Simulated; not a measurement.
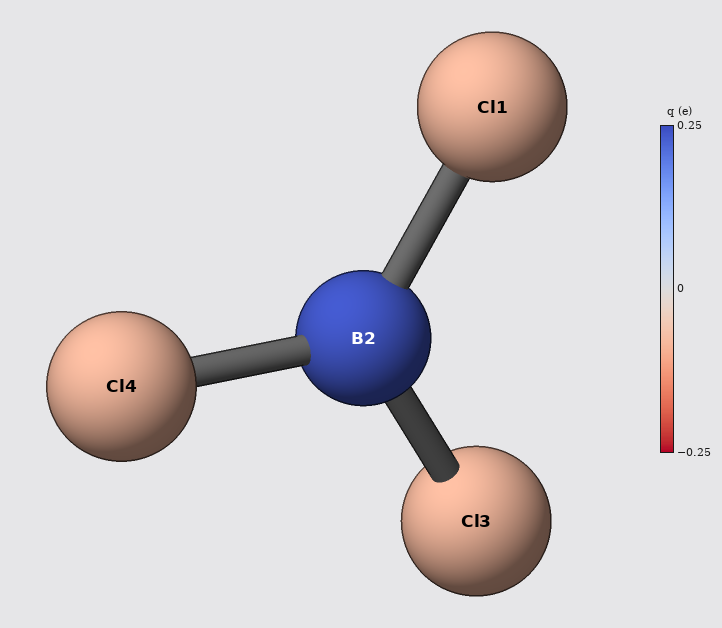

Atoms are coloured by their Mulliken charges. Computed geometry: PBE0-D4/def2-TZVP optimisation. No frequency run is at hand to confirm it as a minimum. Properties computed with RKS PBE0-D4/def2-TZVP.

Give the Mulliken charges atom by atom.

| atom | value (e) |
| --- | --- |
| Cl1 | −0.08 |
| B2 | 0.23 |
| Cl3 | −0.08 |
| Cl4 | −0.08 |

Mulliken values depend strongly on the basis set and can even reverse the polarity of a bond.

Time and hardware: the PBE0-D4/def2-TZVP relaxation behind this (4 atoms in its input) took 2.5 s of wall time on 11 threads of AMD EPYC 7R13. The host was shared with other jobs. The program was a development build.
